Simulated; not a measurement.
## Molecular dynamics, with input and output: BSiH6OF (part 1 of 3)

The run: molecular dynamics of BSiH6OF. Method and program: RHF/def2-SVP.

It belongs to a series of runs on one base structure; here: dynamics from the highest image of the converged band.

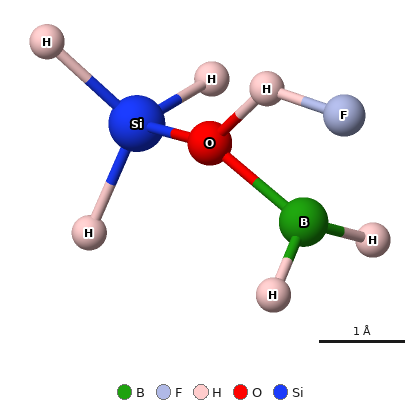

Figure 1. The starting structure (ball-and-stick view, seen at a tilt).

**Input**
```yaml
crystal:
  periodic: [false, false, false]
  atoms:
    - { symbol: B, position_ang: [-0.096126, -0.130645, 0.040587] }
    - { symbol: F, position_ang: [0.341838, 0.003984, 1.595181] }
    - { symbol: H, position_ang: [0.770693, 0.338005, -0.63743] }
    - { symbol: H, position_ang: [-1.231892, 0.236919, -0.072285] }
    - { symbol: O, position_ang: [0.05018, -1.623126, 0.291386] }
    - { symbol: Si, position_ang: [-0.72049, -3.00452, -0.259697] }
    - { symbol: H, position_ang: [0.03328, -4.159901, 0.258492] }
    - { symbol: H, position_ang: [-2.108899, -3.036774, 0.241795] }
    - { symbol: H, position_ang: [-0.707752, -2.981391, -1.733517] }
    - { symbol: H, position_ang: [0.321866, -1.090051, 1.347788] }
basis:
  gaussian: { orbitals: def2-SVP }
hamiltonian:
  xc: hf
md:
  timestep: 0.5
  n_steps: 200
  ensemble: nve
  temperature: 300.0
  initial_velocities: maxwell_boltzmann
  seed: 4640
```

Machine: 1 thread of Arm Neoverse V1, 24 GiB of memory available, shared host.

Run as:
```bash
dft run input.yaml --threads 1 --pin off --max-ram 2048MiB --backend cpu --events-out ev --progress --plain --runs-dir out
```

**What the program printed**
```
Engine: dft, aarch64-unknown-linux-gnu
Functional definition: HF
  exchange = exact_x
  correlation = 0
946 factors; integrals over basis functions are off by at most 3.9e-4 eV
mean field evaluation 1: about -13363.5755 eV, gradient 3.1e1 eV
mean field evaluation 2: about -13363.6637 eV, gradient 3.1e1 eV
mean field evaluation 4: about -13365.8811 eV, gradient 3.0e0 eV
mean field evaluation 8: about -13365.9148 eV, gradient 1.2e-4 eV
mean field -13365.91480165 eV, -491.1883092183 hartree, gradient 1.5e-5 eV, S^2 0.000000; 0 other end points of the search recorded, 0 dependent functions left out
the calculation of the forces begins
reference -13365.91480165 eV, -491.1883092183 hartree; 21, 21 occupied and 69, 69 virtual orbitals, 946 factors
md step     0: t =     0.00 fs  T =   300.0 K  F+E_penalty+E_count = -13365.91480165 eV  E_kin = 0.310224 eV  conserved = -13365.60457765 eV  (33 SCF iters)
these checks for a lower state are left out or cut short: starts, cluster_reference, orbital_swaps, neighbouring_geometries, increment
946 factors; integrals over basis functions are off by at most 4.0e-4 eV
mean field evaluation 16: about -13365.9102 eV, gradient 6.5e-3 eV
mean field -13365.91020314 eV, -491.1881402261 hartree, gradient 6.1e-5 eV, S^2 0.000000; 0 other end points of the search recorded, 0 dependent functions left out
the calculation of the forces begins
reference -13365.91020314 eV, -491.1881402261 hartree; 21, 21 occupied and 69, 69 virtual orbitals, 946 factors
md step     1: t =     0.50 fs  T =   295.6 K  F+E_penalty+E_count = -13365.91020314 eV  E_kin = 0.305678 eV  conserved = -13365.60452493 eV  (33 SCF iters)
[... from here on the SCF iterations and repeated set-up lines of each step are left out, up to the last step ...]
md step     2: t =     1.00 fs  T =   283.1 K  F+E_penalty+E_count = -13365.89713154 eV  E_kin = 0.292727 eV  conserved = -13365.60440491 eV  (33 SCF iters)
md step     3: t =     1.50 fs  T =   264.2 K  F+E_penalty+E_count = -13365.87743512 eV  E_kin = 0.273192 eV  conserved = -13365.60424295 eV  (33 SCF iters)
md step     4: t =     2.00 fs  T =   241.4 K  F+E_penalty+E_count = -13365.85365134 eV  E_kin = 0.249585 eV  conserved = -13365.60406603 eV  (33 SCF iters)
md step     5: t =     2.50 fs  T =   217.3 K  F+E_penalty+E_count = -13365.82856122 eV  E_kin = 0.224659 eV  conserved = -13365.60390268 eV  (33 SCF iters)
md step     6: t =     3.00 fs  T =   194.3 K  F+E_penalty+E_count = -13365.80474373 eV  E_kin = 0.200968 eV  conserved = -13365.60377574 eV  (33 SCF iters)
md step     7: t =     3.50 fs  T =   174.6 K  F+E_penalty+E_count = -13365.78421178 eV  E_kin = 0.180512 eV  conserved = -13365.60369959 eV  (33 SCF iters)
md step     8: t =     4.00 fs  T =   159.1 K  F+E_penalty+E_count = -13365.76817803 eV  E_kin = 0.164499 eV  conserved = -13365.60367921 eV  (33 SCF iters)
md step     9: t =     4.50 fs  T =   148.2 K  F+E_penalty+E_count = -13365.75697472 eV  E_kin = 0.153265 eV  conserved = -13365.60371000 eV  (33 SCF iters)
md step    10: t =     5.00 fs  T =   141.5 K  F+E_penalty+E_count = -13365.75012322 eV  E_kin = 0.146344 eV  conserved = -13365.60377969 eV  (33 SCF iters)
md step    11: t =     5.50 fs  T =   137.9 K  F+E_penalty+E_count = -13365.74652201 eV  E_kin = 0.142650 eV  conserved = -13365.60387234 eV  (33 SCF iters)
md step    12: t =     6.00 fs  T =   136.1 K  F+E_penalty+E_count = -13365.74470431 eV  E_kin = 0.140734 eV  conserved = -13365.60397036 eV  (33 SCF iters)
md step    13: t =     6.50 fs  T =   134.5 K  F+E_penalty+E_count = -13365.74312306 eV  E_kin = 0.139067 eV  conserved = -13365.60405638 eV  (34 SCF iters)
md step    14: t =     7.00 fs  T =   131.8 K  F+E_penalty+E_count = -13365.74043075 eV  E_kin = 0.136315 eV  conserved = -13365.60411547 eV  (34 SCF iters)
md step    15: t =     7.50 fs  T =   127.3 K  F+E_penalty+E_count = -13365.73572916 eV  E_kin = 0.131595 eV  conserved = -13365.60413444 eV  (33 SCF iters)
md step    16: t =     8.00 fs  T =   120.6 K  F+E_penalty+E_count = -13365.72877524 eV  E_kin = 0.124671 eV  conserved = -13365.60410458 eV  (33 SCF iters)
md step    17: t =     8.50 fs  T =   112.3 K  F+E_penalty+E_count = -13365.72011190 eV  E_kin = 0.116088 eV  conserved = -13365.60402431 eV  (33 SCF iters)
md step    18: t =     9.00 fs  T =   103.6 K  F+E_penalty+E_count = -13365.71108118 eV  E_kin = 0.107178 eV  conserved = -13365.60390289 eV  (34 SCF iters)
md step    19: t =     9.50 fs  T =    96.6 K  F+E_penalty+E_count = -13365.70366924 eV  E_kin = 0.099909 eV  conserved = -13365.60376055 eV  (56 SCF iters)
md step    20: t =    10.00 fs  T =    93.4 K  F+E_penalty+E_count = -13365.70016564 eV  E_kin = 0.096536 eV  conserved = -13365.60362923 eV  (33 SCF iters)
md step    21: t =    10.50 fs  T =    95.9 K  F+E_penalty+E_count = -13365.70266564 eV  E_kin = 0.099122 eV  conserved = -13365.60354369 eV  (33 SCF iters)
md step    22: t =    11.00 fs  T =   105.4 K  F+E_penalty+E_count = -13365.71253635 eV  E_kin = 0.109007 eV  conserved = -13365.60352951 eV  (33 SCF iters)
md step    23: t =    11.50 fs  T =   122.3 K  F+E_penalty+E_count = -13365.73001803 eV  E_kin = 0.126423 eV  conserved = -13365.60359501 eV  (33 SCF iters)
md step    24: t =    12.00 fs  T =   145.4 K  F+E_penalty+E_count = -13365.75410541 eV  E_kin = 0.150380 eV  conserved = -13365.60372582 eV  (33 SCF iters)
md step    25: t =    12.50 fs  T =   173.0 K  F+E_penalty+E_count = -13365.78277111 eV  E_kin = 0.178881 eV  conserved = -13365.60388986 eV  (33 SCF iters)
md step    26: t =    13.00 fs  T =   202.5 K  F+E_penalty+E_count = -13365.81345848 eV  E_kin = 0.209408 eV  conserved = -13365.60405009 eV  (33 SCF iters)
md step    27: t =    13.50 fs  T =   231.6 K  F+E_penalty+E_count = -13365.84367170 eV  E_kin = 0.239498 eV  conserved = -13365.60417374 eV  (33 SCF iters)
md step    28: t =    14.00 fs  T =   258.4 K  F+E_penalty+E_count = -13365.87149074 eV  E_kin = 0.267249 eV  conserved = -13365.60424194 eV  (34 SCF iters)
md step    29: t =    14.50 fs  T =   282.0 K  F+E_penalty+E_count = -13365.89588181 eV  E_kin = 0.291631 eV  conserved = -13365.60425126 eV  (33 SCF iters)
md step    30: t =    15.00 fs  T =   302.3 K  F+E_penalty+E_count = -13365.91676921 eV  E_kin = 0.312558 eV  conserved = -13365.60421078 eV  (33 SCF iters)
md step    31: t =    15.50 fs  T =   319.9 K  F+E_penalty+E_count = -13365.93490554 eV  E_kin = 0.330768 eV  conserved = -13365.60413724 eV  (33 SCF iters)
md step    32: t =    16.00 fs  T =   336.1 K  F+E_penalty+E_count = -13365.95161577 eV  E_kin = 0.347567 eV  conserved = -13365.60404904 eV  (34 SCF iters)
md step    33: t =    16.50 fs  T =   352.5 K  F+E_penalty+E_count = -13365.96850016 eV  E_kin = 0.364539 eV  conserved = -13365.60396145 eV  (34 SCF iters)
md step    34: t =    17.00 fs  T =   370.6 K  F+E_penalty+E_count = -13365.98716427 eV  E_kin = 0.383277 eV  conserved = -13365.60388687 eV  (35 SCF iters)
md step    35: t =    17.50 fs  T =   391.8 K  F+E_penalty+E_count = -13366.00899571 eV  E_kin = 0.405160 eV  conserved = -13365.60383600 eV  (35 SCF iters)
md step    36: t =    18.00 fs  T =   416.9 K  F+E_penalty+E_count = -13366.03496710 eV  E_kin = 0.431145 eV  conserved = -13365.60382171 eV  (36 SCF iters)
md step    37: t =    18.50 fs  T =   446.4 K  F+E_penalty+E_count = -13366.06542156 eV  E_kin = 0.461562 eV  conserved = -13365.60385970 eV  (37 SCF iters)
md step    38: t =    19.00 fs  T =   479.5 K  F+E_penalty+E_count = -13366.09985057 eV  E_kin = 0.495891 eV  conserved = -13365.60395999 eV  (37 SCF iters)
md step    39: t =    19.50 fs  T =   515.1 K  F+E_penalty+E_count = -13366.13678426 eV  E_kin = 0.532670 eV  conserved = -13365.60411380 eV  (37 SCF iters)
md step    40: t =    20.00 fs  T =   550.9 K  F+E_penalty+E_count = -13366.17396751 eV  E_kin = 0.569679 eV  conserved = -13365.60428805 eV  (36 SCF iters)
md step    41: t =    20.50 fs  T =   584.5 K  F+E_penalty+E_count = -13366.20888813 eV  E_kin = 0.604452 eV  conserved = -13365.60443584 eV  (36 SCF iters)
md step    42: t =    21.00 fs  T =   614.1 K  F+E_penalty+E_count = -13366.23950344 eV  E_kin = 0.634988 eV  conserved = -13365.60451525 eV  (37 SCF iters)
md step    43: t =    21.50 fs  T =   638.6 K  F+E_penalty+E_count = -13366.26486982 eV  E_kin = 0.660363 eV  conserved = -13365.60450697 eV  (36 SCF iters)
md step    44: t =    22.00 fs  T =   658.6 K  F+E_penalty+E_count = -13366.28541928 eV  E_kin = 0.681000 eV  conserved = -13365.60441946 eV  (37 SCF iters)
md step    45: t =    22.50 fs  T =   675.5 K  F+E_penalty+E_count = -13366.30280960 eV  E_kin = 0.698527 eV  conserved = -13365.60428272 eV  (37 SCF iters)
md step    46: t =    23.00 fs  T =   691.7 K  F+E_penalty+E_count = -13366.31943972 eV  E_kin = 0.715302 eV  conserved = -13365.60413740 eV  (36 SCF iters)
md step    47: t =    23.50 fs  T =   709.6 K  F+E_penalty+E_count = -13366.33779759 eV  E_kin = 0.733773 eV  conserved = -13365.60402476 eV  (36 SCF iters)
md step    48: t =    24.00 fs  T =   730.9 K  F+E_penalty+E_count = -13366.35981398 eV  E_kin = 0.755838 eV  conserved = -13365.60397596 eV  (37 SCF iters)
md step    49: t =    24.50 fs  T =   756.6 K  F+E_penalty+E_count = -13366.38639398 eV  E_kin = 0.782392 eV  conserved = -13365.60400214 eV  (36 SCF iters)
md step    50: t =    25.00 fs  T =   786.4 K  F+E_penalty+E_count = -13366.41726776 eV  E_kin = 0.813178 eV  conserved = -13365.60409009 eV  (36 SCF iters)
md step    51: t =    25.50 fs  T =   819.1 K  F+E_penalty+E_count = -13366.45119830 eV  E_kin = 0.846984 eV  conserved = -13365.60421423 eV  (36 SCF iters)
md step    52: t =    26.00 fs  T =   853.0 K  F+E_penalty+E_count = -13366.48637620 eV  E_kin = 0.882021 eV  conserved = -13365.60435528 eV  (57 SCF iters)
md step    53: t =    26.50 fs  T =   886.0 K  F+E_penalty+E_count = -13366.52069909 eV  E_kin = 0.916181 eV  conserved = -13365.60451794 eV  (35 SCF iters)
md step    54: t =    27.00 fs  T =   915.8 K  F+E_penalty+E_count = -13366.55171929 eV  E_kin = 0.947002 eV  conserved = -13365.60471762 eV  (34 SCF iters)
md step    55: t =    27.50 fs  T =   939.5 K  F+E_penalty+E_count = -13366.57644770 eV  E_kin = 0.971500 eV  conserved = -13365.60494810 eV  (34 SCF iters)
md step    56: t =    28.00 fs  T =   953.8 K  F+E_penalty+E_count = -13366.59150302 eV  E_kin = 0.986346 eV  conserved = -13365.60515744 eV  (34 SCF iters)
md step    57: t =    28.50 fs  T =   956.1 K  F+E_penalty+E_count = -13366.59393181 eV  E_kin = 0.988667 eV  conserved = -13365.60526489 eV  (34 SCF iters)
md step    58: t =    29.00 fs  T =   945.0 K  F+E_penalty+E_count = -13366.58243460 eV  E_kin = 0.977227 eV  conserved = -13365.60520778 eV  (34 SCF iters)
md step    59: t =    29.50 fs  T =   921.9 K  F+E_penalty+E_count = -13366.55830802 eV  E_kin = 0.953330 eV  conserved = -13365.60497769 eV  (34 SCF iters)
md step    60: t =    30.00 fs  T =   890.6 K  F+E_penalty+E_count = -13366.52555319 eV  E_kin = 0.920930 eV  conserved = -13365.60462350 eV  (32 SCF iters)
md step    61: t =    30.50 fs  T =   856.7 K  F+E_penalty+E_count = -13366.49009350 eV  E_kin = 0.885867 eV  conserved = -13365.60422637 eV  (31 SCF iters)
md step    62: t =    31.00 fs  T =   826.4 K  F+E_penalty+E_count = -13366.45845834 eV  E_kin = 0.854585 eV  conserved = -13365.60387304 eV  (31 SCF iters)
md step    63: t =    31.50 fs  T =   805.3 K  F+E_penalty+E_count = -13366.43639013 eV  E_kin = 0.832759 eV  conserved = -13365.60363116 eV  (31 SCF iters)
md step    64: t =    32.00 fs  T =   797.1 K  F+E_penalty+E_count = -13366.42775843 eV  E_kin = 0.824223 eV  conserved = -13365.60353513 eV  (32 SCF iters)
md step    65: t =    32.50 fs  T =   803.1 K  F+E_penalty+E_count = -13366.43401402 eV  E_kin = 0.830434 eV  conserved = -13365.60358044 eV  (32 SCF iters)
md step    66: t =    33.00 fs  T =   822.5 K  F+E_penalty+E_count = -13366.45427501 eV  E_kin = 0.850548 eV  conserved = -13365.60372714 eV  (32 SCF iters)
md step    67: t =    33.50 fs  T =   853.0 K  F+E_penalty+E_count = -13366.48597694 eV  E_kin = 0.882061 eV  conserved = -13365.60391626 eV  (32 SCF iters)
md step    68: t =    34.00 fs  T =   891.3 K  F+E_penalty+E_count = -13366.52581883 eV  E_kin = 0.921722 eV  conserved = -13365.60409705 eV  (31 SCF iters)
md step    69: t =    34.50 fs  T =   934.5 K  F+E_penalty+E_count = -13366.57057516 eV  E_kin = 0.966322 eV  conserved = -13365.60425332 eV  (32 SCF iters)
md step    70: t =    35.00 fs  T =   979.6 K  F+E_penalty+E_count = -13366.61738734 eV  E_kin = 1.012980 eV  conserved = -13365.60440701 eV  (32 SCF iters)
md step    71: t =    35.50 fs  T =  1024.0 K  F+E_penalty+E_count = -13366.66350939 eV  E_kin = 1.058927 eV  conserved = -13365.60458265 eV  (32 SCF iters)
md step    72: t =    36.00 fs  T =  1064.9 K  F+E_penalty+E_count = -13366.70598946 eV  E_kin = 1.101221 eV  conserved = -13365.60476823 eV  (31 SCF iters)
md step    73: t =    36.50 fs  T =  1099.5 K  F+E_penalty+E_count = -13366.74187345 eV  E_kin = 1.136967 eV  conserved = -13365.60490632 eV  (31 SCF iters)
md step    74: t =    37.00 fs  T =  1125.7 K  F+E_penalty+E_count = -13366.76904405 eV  E_kin = 1.164112 eV  conserved = -13365.60493241 eV  (31 SCF iters)
md step    75: t =    37.50 fs  T =  1143.4 K  F+E_penalty+E_count = -13366.78714236 eV  E_kin = 1.182317 eV  conserved = -13365.60482527 eV  (31 SCF iters)
md step    76: t =    38.00 fs  T =  1153.9 K  F+E_penalty+E_count = -13366.79785069 eV  E_kin = 1.193226 eV  conserved = -13365.60462464 eV  (32 SCF iters)
md step    77: t =    38.50 fs  T =  1160.3 K  F+E_penalty+E_count = -13366.80426361 eV  E_kin = 1.199853 eV  conserved = -13365.60441032 eV  (31 SCF iters)
md step    78: t =    39.00 fs  T =  1165.7 K  F+E_penalty+E_count = -13366.80965558 eV  E_kin = 1.205395 eV  conserved = -13365.60426043 eV  (34 SCF iters)
md step    79: t =    39.50 fs  T =  1172.1 K  F+E_penalty+E_count = -13366.81624674 eV  E_kin = 1.212026 eV  conserved = -13365.60422105 eV  (34 SCF iters)
md step    80: t =    40.00 fs  T =  1180.0 K  F+E_penalty+E_count = -13366.82446741 eV  E_kin = 1.220175 eV  conserved = -13365.60429267 eV  (33 SCF iters)
md step    81: t =    40.50 fs  T =  1188.0 K  F+E_penalty+E_count = -13366.83295353 eV  E_kin = 1.228522 eV  conserved = -13365.60443120 eV  (34 SCF iters)
md step    82: t =    41.00 fs  T =  1194.0 K  F+E_penalty+E_count = -13366.83923401 eV  E_kin = 1.234668 eV  conserved = -13365.60456599 eV  (33 SCF iters)
md step    83: t =    41.50 fs  T =  1195.5 K  F+E_penalty+E_count = -13366.84084223 eV  E_kin = 1.236216 eV  conserved = -13365.60462656 eV  (34 SCF iters)
md step    84: t =    42.00 fs  T =  1191.3 K  F+E_penalty+E_count = -13366.83643149 eV  E_kin = 1.231857 eV  conserved = -13365.60457418 eV  (34 SCF iters)
md step    85: t =    42.50 fs  T =  1181.7 K  F+E_penalty+E_count = -13366.82640238 eV  E_kin = 1.221977 eV  conserved = -13365.60442545 eV  (34 SCF iters)
md step    86: t =    43.00 fs  T =  1168.6 K  F+E_penalty+E_count = -13366.81268707 eV  E_kin = 1.208440 eV  conserved = -13365.60424685 eV  (35 SCF iters)
md step    87: t =    43.50 fs  T =  1154.3 K  F+E_penalty+E_count = -13366.79777331 eV  E_kin = 1.193657 eV  conserved = -13365.60411658 eV  (58 SCF iters)
md step    88: t =    44.00 fs  T =  1140.6 K  F+E_penalty+E_count = -13366.78356862 eV  E_kin = 1.179500 eV  conserved = -13365.60406860 eV  (36 SCF iters)
md step    89: t =    44.50 fs  T =  1128.3 K  F+E_penalty+E_count = -13366.77087644 eV  E_kin = 1.166799 eV  conserved = -13365.60407780 eV  (35 SCF iters)
md step    90: t =    45.00 fs  T =  1117.6 K  F+E_penalty+E_count = -13366.75973708 eV  E_kin = 1.155648 eV  conserved = -13365.60408858 eV  (37 SCF iters)
```

Cost: the run behind this (10 atoms in its input) took 4.8 min of wall time on one thread of Arm Neoverse V1. The machine was shared, so the time is rough. The program was a development build.
